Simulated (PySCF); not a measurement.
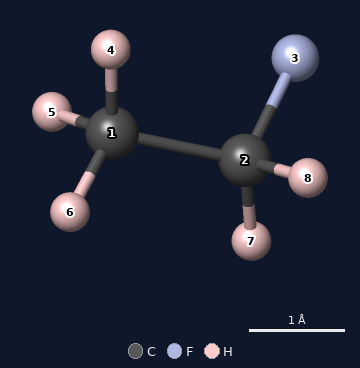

This is the input geometry for a relaxation of C$_{2}$H$_{5}$F. The picture is a ball-and-stick view, seen at a tilt.

The start comes from GFN2-xTB. Its atoms were then displaced at random by about 0.01 Å.

Method: PySCF 2.14.0, density-fitted response routines, PBE0-D3(BJ)/def2-SVP geometry optimisation, gas phase.

```xyz
8

C    -0.7584   -0.0383   -0.0458
C     0.7300   -0.0660    0.0135
F     1.2130    1.1430    0.4408
H    -1.1567    0.2039    0.9299
H    -1.1019    0.7588   -0.7489
H    -1.1622   -0.9656   -0.3961
H     1.1884   -0.2452   -0.9687
H     1.1029   -0.8097    0.7228
```

Question: What does the optimiser find from here?

Answer: The atom that moves furthest after the best rigid fit is H4 (0.034 Å). Largest moves by element: H 0.034 Å, F 0.027 Å, C 0.023 Å. Some distances before and after: C1–H6 1.070 → 1.100 Å, C1–H4 1.081 → 1.100 Å, C1–H5 1.117 → 1.100 Å, C1–C2 1.490 → 1.506 Å. Among the angles between lasting bonds that change: F3–C2–H7 106.0° → 108.2°, H4–C1–H6 110.5° → 108.4°. The energy falls by 4.83 kJ/mol in 3 geometry steps. Cost: 7.2 s on 1 thread of Arm Neoverse N1 (shared host).

The structure at the end:

```xyz
8

C    -0.7594   -0.0173   -0.0498
C     0.7453   -0.0489    0.0156
F     1.2288    1.1654    0.4401
H    -1.1872    0.1936    0.9415
H    -1.1001    0.7648   -0.7448
H    -1.1514   -0.9846   -0.3978
H     1.1822   -0.2667   -0.9750
H     1.0969   -0.8255    0.7177
```
